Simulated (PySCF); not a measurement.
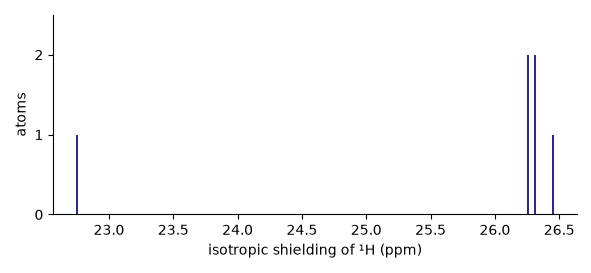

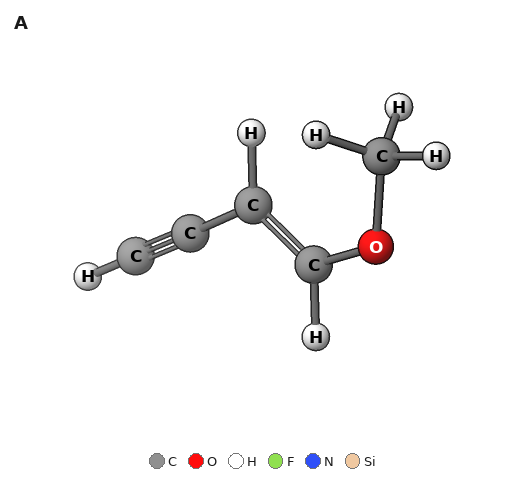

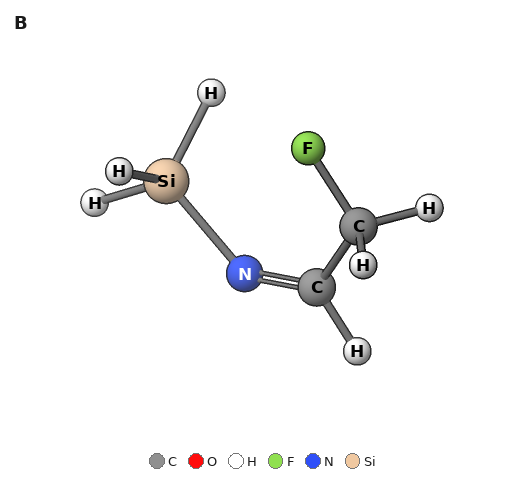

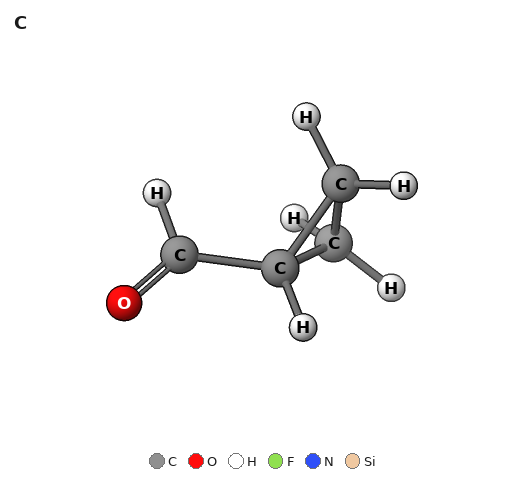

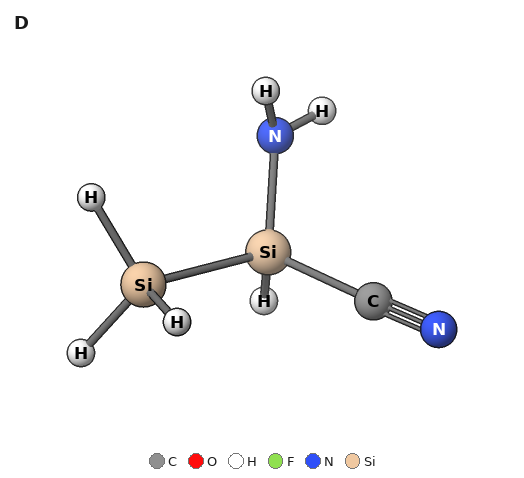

The sticks are computed shieldings of one of the molecules, for one fixed geometry (PBE0-D3(BJ)/def2-SVP) with near-equal lines merged to their mean. Low shielding means a high chemical shift. Method: GIAO KT3/pcSseg-2 NMR shielding, non-relativistic, gas phase (PySCF 2.14.0).

### Which molecule gives this pattern?

B, `FC/C=N\[SiH3]`. Its 6 H atoms give lines at 22.75, 26.26 (2 atoms), 26.31 (2 atoms), 26.45 ppm.

Timing: 4 timed runs behind this (KT3/pcSseg-2 NMR shielding; inputs of 11 to 12 atoms) took 33 to 54 s of wall time each, on one thread (processor not recorded).
